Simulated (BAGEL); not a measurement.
# A workflow on singlet GeNH4O+

Aim: a single-point energy (singlet GeNH4O+, HF/6-31G*), then a single-point energy (doublet GeNH4O, NEVPT2(3,3)/6-31G*), then a single-point energy (doublet GeNH4O, CASPT2(3,3)/6-31G*) of GeH4NO. 

The calculation is run with BAGEL 1.2.2.

3 further runs of the same task are left out: 3 set aside as unsound or not needed.

### 1 The system as given

GeNH4O+: 7 atoms, total charge +1, spin state singlet. SMILES of the parent species: `[NH][GeH2][OH]`. One bond was lengthened or shortened from a relaxed shape. That shape belongs to the parent species and isn't relaxed for this state.

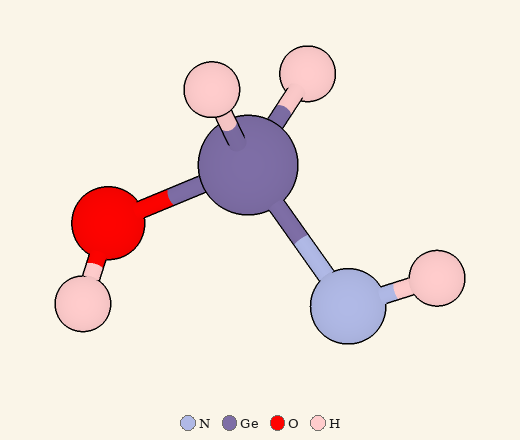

The structure, seen from a chosen angle (nitrogen light blue, germanium purple, oxygen red, hydrogen pink).

### 2 A single-point energy at HF/6-31G(d) (density fitting with svp-jkfit, spherical functions) (run 1)

File hf.json:

```json
{ "bagel" : [

{
  "title" : "molecule",
  "basis" : "6-31gs.json",
  "df_basis" : "svp-jkfit",
  "geometry" : [
    { "atom" : "N", "xyz" : [    -2.33664257,    -1.53481099,    -1.08393179 ] },
    { "atom" : "Ge", "xyz" : [     0.06671111,     0.33129356,     0.67653707 ] },
    { "atom" : "O", "xyz" : [     2.70533570,    -1.68391038,     1.10531593 ] },
    { "atom" : "H", "xyz" : [    -4.02549081,    -0.58560156,    -1.12248220 ] },
    { "atom" : "H", "xyz" : [     0.88533669,     2.97688556,    -1.21736157 ] },
    { "atom" : "H", "xyz" : [    -0.76495736,     1.08775092,     3.35163337 ] },
    { "atom" : "H", "xyz" : [     2.94476400,    -2.79034503,    -0.31367942 ] }
  ]
},

{ "title" : "hf", "charge" : 1 },

{ "title" : "print", "file" : "orbitals.molden", "orbitals" : true }

]}
```

The basis set 6-31G* is read from a file made from the Basis Set Exchange's data (not shown).

Run with:

```bash
$ BAGEL_NUM_THREADS=1 BAGEL hf.json > hf.out
```

What it wrote:

```text
* using 1 threads per process

  ===============================================================
  ===============================================================

  *** Geometry ***

  { "atom" : "N", "xyz" : [     -2.336643,     -1.534811,     -1.083932 ] },
  { "atom" : "Ge", "xyz" : [      0.066711,      0.331294,      0.676537 ] },
  { "atom" : "O", "xyz" : [      2.705336,     -1.683910,      1.105316 ] },
  { "atom" : "H", "xyz" : [     -4.025491,     -0.585602,     -1.122482 ] },
  { "atom" : "H", "xyz" : [      0.885337,      2.976886,     -1.217362 ] },
  { "atom" : "H", "xyz" : [     -0.764957,      1.087751,      3.351633 ] },
  { "atom" : "H", "xyz" : [      2.944764,     -2.790345,     -0.313679 ] },

  Number of auxiliary basis functions:      492

  Since a DF basis is specified, we compute 2- and 3-index integrals:
    o Being stored without compression. Storage requirement is 0.018 GB

  Number of basis functions:       68
  Number of electrons      :       51

    * METHOD: MOLECULE                             0.42

  *** RHF ***

  === Nuclear Repulsion ===
   202.3041557156

      * DIIS with orbital gradients will be used.

  === RHF iteration (6-31gs.json) ===
      0      -2205.81560476          0.03190968           0.10
      1      -2205.94437342          0.02800346           0.09
      2      -2206.23403145          0.00379995           0.10
      3      -2206.25207095          0.00195240           0.07
      4      -2206.25607766          0.00096271           0.07
      5      -2206.25748364          0.00027083           0.09
      6      -2206.25757821          0.00011535           0.07
      7      -2206.25759234          0.00008116           0.07
      8      -2206.25760387          0.00006283           0.08
      9      -2206.25761896          0.00004397           0.09
[... 18 lines of this table left out ...]
     28      -2206.25763574          0.00000001           0.07
     29      -2206.25763574          0.00000001           0.08
     30      -2206.25763574          0.00000001           0.09
     31      -2206.25763574          0.00000001           0.10
    * SCF iteration converged.

    * Permanent dipole moment:
           (    2.130227,    -0.278639,     1.082210) a.u.

    * METHOD: HF                                   3.12

    * METHOD: PRINT                                0.02

  ===============================================================
```

Run time: 3.9 s. Hardware: 1 thread of Intel Xeon Platinum 8259CL at 2.50GHz (Skylake/Cascade Lake), shared host; peak memory 0.15 GiB.

### 3 Doublet neutral GeNH4O: the energy at NEVPT2(3,3)/6-31G(d) (density fitting with svp-jkfit, spherical functions) (run 2)

File nevpt2.json:

```json
{ "bagel": [

{
  "title": "molecule",
  "basis": "6-31gs.json",
  "df_basis": "svp-jkfit",
  "geometry": [
    { "atom": "N", "xyz": [    -2.33664257,    -1.53481099,    -1.08393179 ] },
    { "atom": "Ge", "xyz": [     0.06671111,     0.33129356,     0.67653707 ] },
    { "atom": "O", "xyz": [     2.70533570,    -1.68391038,     1.10531593 ] },
    { "atom": "H", "xyz": [    -4.02549081,    -0.58560156,    -1.12248220 ] },
    { "atom": "H", "xyz": [     0.88533669,     2.97688556,    -1.21736157 ] },
    { "atom": "H", "xyz": [    -0.76495736,     1.08775092,     3.35163337 ] },
    { "atom": "H", "xyz": [     2.94476400,    -2.79034503,    -0.31367942 ] }
  ]
},

{ "title": "hf", "charge": 1 },

{ "title": "casscf", "nstate": 1, "nact": 3, "nclosed": 24, "nspin": 1, "active": [25, 26, 29], "maxiter": 200, "natocc": "true" },

{
  "title": "nevpt2",
  "nstate": 1,
  "nact": 3,
  "nclosed": 24,
  "nspin": 1,
  "active": [25, 26, 29],
  "maxiter": 200,
  "natocc": "true",
  "ncore": 11
},

{ "title": "print", "file": "orbitals.molden", "orbitals": "true" }

]}
```

The basis set 6-31G* is read from a file made from the Basis Set Exchange's data (not shown).

Run with:

```bash
$ BAGEL_NUM_THREADS=1 BAGEL nevpt2.json > nevpt2.out
```

What it wrote:

```text
* using 1 threads per process

  ===============================================================
  ===============================================================

  *** Geometry ***

  { "atom" : "N", "xyz" : [     -2.336643,     -1.534811,     -1.083932 ] },
  { "atom" : "Ge", "xyz" : [      0.066711,      0.331294,      0.676537 ] },
  { "atom" : "O", "xyz" : [      2.705336,     -1.683910,      1.105316 ] },
  { "atom" : "H", "xyz" : [     -4.025491,     -0.585602,     -1.122482 ] },
  { "atom" : "H", "xyz" : [      0.885337,      2.976886,     -1.217362 ] },
  { "atom" : "H", "xyz" : [     -0.764957,      1.087751,      3.351633 ] },
  { "atom" : "H", "xyz" : [      2.944764,     -2.790345,     -0.313679 ] },

  Number of auxiliary basis functions:      492

[... 21 lines left out ...]
    * SCF iteration converged.
[... 1 line left out ...]
    * Permanent dipole moment:
[... 28 lines left out ...]
    * Second-order optimization converged. *
[... 11 lines left out ...]
     * ci vector, state   0, <S^2> = 0.7500
       2a.    -0.9905791510
       .a2    -0.1316947438

    * METHOD: CASSCF                               6.90

    * freezing 11 orbitals

  === DF-NEVPT2 calculation ===

    * 3-index integral transformation done
    * assembly done

      NEVPT2 correlation energy:   -0.5455965568      0.27

          (+0)     -0.4649271733
          (+0)'    -0.0135858456
          (+1)     -0.0175735194
          (+1)'    -0.0001205373
          (+2)     -0.0003907754
          (-1)     -0.0449319103
          (-1)'    -0.0003342746
          (-2)     -0.0037325210

      NEVPT2 total energy:       -2207.2230423765

    * METHOD: NEVPT2                               0.47

    * METHOD: PRINT                                0.02

  ===============================================================
```

Wall time 12 s (1 thread of Intel Xeon Platinum 8259CL at 2.50GHz (Skylake/Cascade Lake), shared host); peak memory 0.15 GiB.

### 4 Doublet neutral GeNH4O: a single-point energy at CASPT2(3,3)/6-31G(d) (density fitting with svp-jkfit, spherical functions) (run 3)

File input.json:

```json
{ "bagel": [

{
  "title": "molecule",
  "basis": "6-31gs.json",
  "df_basis": "svp-jkfit",
  "geometry": [
    { "atom": "N", "xyz": [ -2.33664257, -1.53481099, -1.08393179 ] },
    { "atom": "Ge", "xyz": [  0.06671111,  0.33129356,  0.67653707 ] },
    { "atom": "O", "xyz": [  2.70533570, -1.68391038,  1.10531593 ] },
    { "atom": "H", "xyz": [ -4.02549081, -0.58560156, -1.12248220 ] },
    { "atom": "H", "xyz": [  0.88533669,  2.97688556, -1.21736157 ] },
    { "atom": "H", "xyz": [ -0.76495736,  1.08775092,  3.35163337 ] },
    { "atom": "H", "xyz": [  2.94476400, -2.79034503, -0.31367942 ] }
  ]
},
{ "title": "hf", "charge": 1 },
{
  "title": "casscf",
  "nstate": 1,
  "nact": 3,
  "nclosed": 24,
  "charge": 0,
  "nspin": 1,
  "active": [25, 26, 29],
  "maxiter": 200,
  "natocc": "true"
},
{ "title": "print", "file": "orbitals.molden", "orbitals": "true" },
{ "title": "smith", "method": "caspt2", "ms": "true", "xms": "true", "sssr": "true", "shift": 0.2, "shift_imag": "true", "ncore": 11 }

]}
```

The basis set 6-31G* is read from a file made from the Basis Set Exchange's data (not shown).

Run with:

```bash
$ BAGEL_NUM_THREADS=1 BAGEL input.json > input.out
```

What it wrote:

```text
* using 1 threads per process

  ===============================================================
  ===============================================================

  *** Geometry ***

  { "atom" : "N", "xyz" : [     -2.336643,     -1.534811,     -1.083932 ] },
  { "atom" : "Ge", "xyz" : [      0.066711,      0.331294,      0.676537 ] },
  { "atom" : "O", "xyz" : [      2.705336,     -1.683910,      1.105316 ] },
  { "atom" : "H", "xyz" : [     -4.025491,     -0.585602,     -1.122482 ] },
  { "atom" : "H", "xyz" : [      0.885337,      2.976886,     -1.217362 ] },
  { "atom" : "H", "xyz" : [     -0.764957,      1.087751,      3.351633 ] },
  { "atom" : "H", "xyz" : [      2.944764,     -2.790345,     -0.313679 ] },

  Number of auxiliary basis functions:      492

[... 21 lines left out ...]
    * SCF iteration converged.
[... 1 line left out ...]
    * Permanent dipole moment:
[... 28 lines left out ...]
    * Second-order optimization converged. *
[... 11 lines left out ...]
     * ci vector, state   0, <S^2> = 0.7500
[... 16 lines left out ...]
    * Zeroth order energy : state  0       -1.0962357214
[... 4 lines left out ...]
       #      aibj      arbs      arbi      airj      risj      airs      arst      rist         Etot      error   time
[... 2 lines left out ...]
       0  -0.46468  -0.00467  -0.04876  -0.01932  -0.00058  -0.01345  -0.00037  -0.00014   -0.5519730  0.0012735   0.10
       1  -0.46486  -0.00471  -0.04885  -0.01959  -0.00062  -0.01359  -0.00038  -0.00015   -0.5527558  0.0002266   0.11
       2  -0.46488  -0.00471  -0.04886  -0.01959  -0.00062  -0.01359  -0.00038  -0.00015   -0.5527769  0.0000484   0.09
       3  -0.46487  -0.00471  -0.04886  -0.01959  -0.00062  -0.01359  -0.00038  -0.00015   -0.5527778  0.0000108   0.10
       4  -0.46487  -0.00471  -0.04886  -0.01959  -0.00062  -0.01359  -0.00038  -0.00015   -0.5527778  0.0000020   0.12
       5  -0.46487  -0.00471  -0.04886  -0.01959  -0.00062  -0.01359  -0.00038  -0.00015   -0.5527778  0.0000004   0.12

      ------------------------------------------------------------------------------------------------------------------

    * CASPT2 energy : state  0    -2207.2322833243
        w/o shift correction      -2207.2302236322
        reference weight              0.8718059733

    * METHOD: SMITH                                0.92

  ===============================================================
```

Run time: 12 s. Hardware: 1 thread of Intel Xeon Platinum 8259CL at 2.50GHz (Skylake/Cascade Lake), shared host; peak memory 0.15 GiB.

### 5 What came out

| quantity | value |
| --- | --- |
| run 1, HF/6-31G*: total energy | -2206.25764 Eh |
| run 1, HF/6-31G*: HOMO energy | -17.78 eV |
| run 1, HF/6-31G*: LUMO energy | -8.72 eV |
| run 1, HF/6-31G*: HOMO–LUMO gap | 9.06 eV |
| doublet neutral GeNH4O, run 2: total energy | -2207.22304 Eh |
| doublet neutral GeNH4O, run 3: total energy | -2207.23228 Eh |
